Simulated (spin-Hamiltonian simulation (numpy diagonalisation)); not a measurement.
# EPR of tetrahedral Co²⁺ as the crystal turns

Each point is a computed resonance of high-spin Co²⁺ in a tetrahedral site at 9.5 GHz for one direction of the field in the zy plane; larger points absorb more strongly. Spin S = 3/2; g = 2.3295, 2.3422 and 2.3147 along x, y and z; D = 5970 MHz; E = 597 MHz. Nuclei are left out.

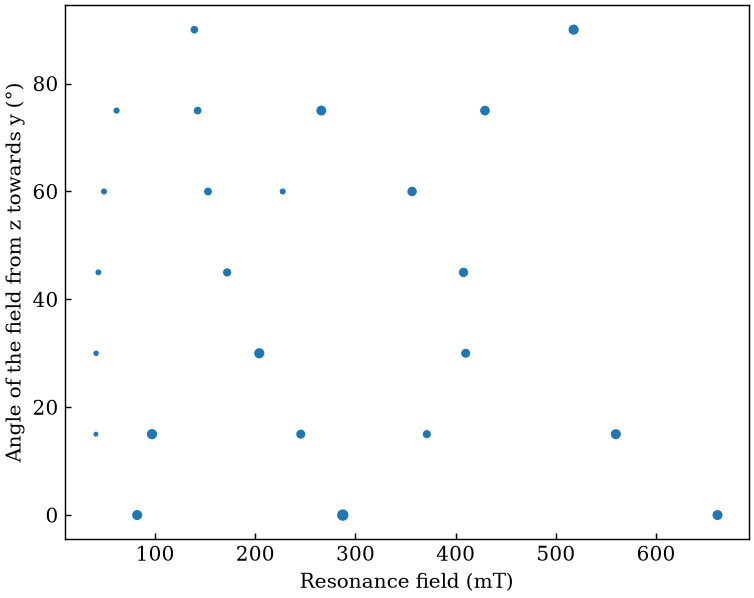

A spin of 3/2 has three allowed transitions in a strong field; where the zero-field splitting mixes the levels, further weak ones appear. With the field along z the lines run from 82.1 to 661.3 mT.
